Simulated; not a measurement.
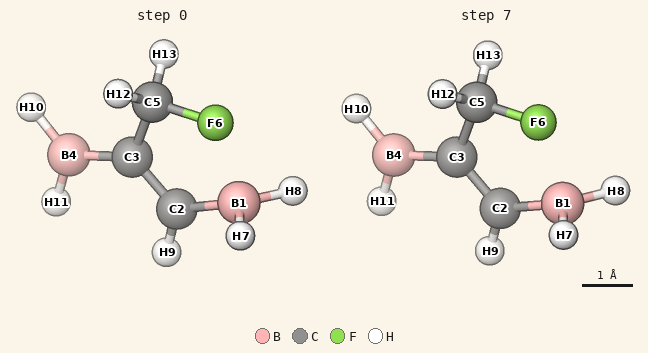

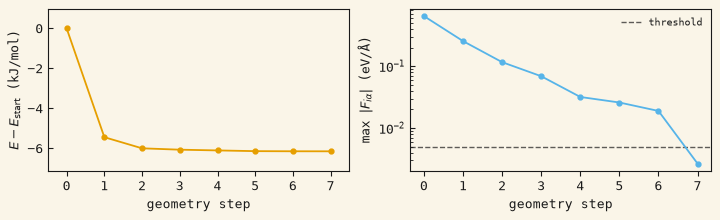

First and last geometry of a relaxation of C3H7B2F, with the history of the run. A ball-and-stick model, seen at a tilt.

The start comes from PBE-D4/def2-SVP.

Computed with an electronic-structure code, RKS PBE0-D4/def2-TZVP. (force threshold 0.005 eV/Å; at most 150 steps)

Question: What do the curves and the structures tell?

Answer: It converged. The energy falls by 6.15 kJ/mol in 7 geometry steps. The largest force component goes from 0.65 to 0.0027 eV/Å. The atom that moves furthest after the best rigid fit is H11 (0.040 Å). Largest moves by element: H 0.040 Å, B 0.023 Å, F 0.022 Å, C 0.016 Å. Among the contacts that change: C5–F6 1.468 → 1.441 Å, B1–H7 1.223 → 1.200 Å, C2–C3 1.375 → 1.353 Å, C5–H12 1.109 → 1.092 Å. Cost: 36 s on 4 threads of Arm Neoverse V1 (shared host).
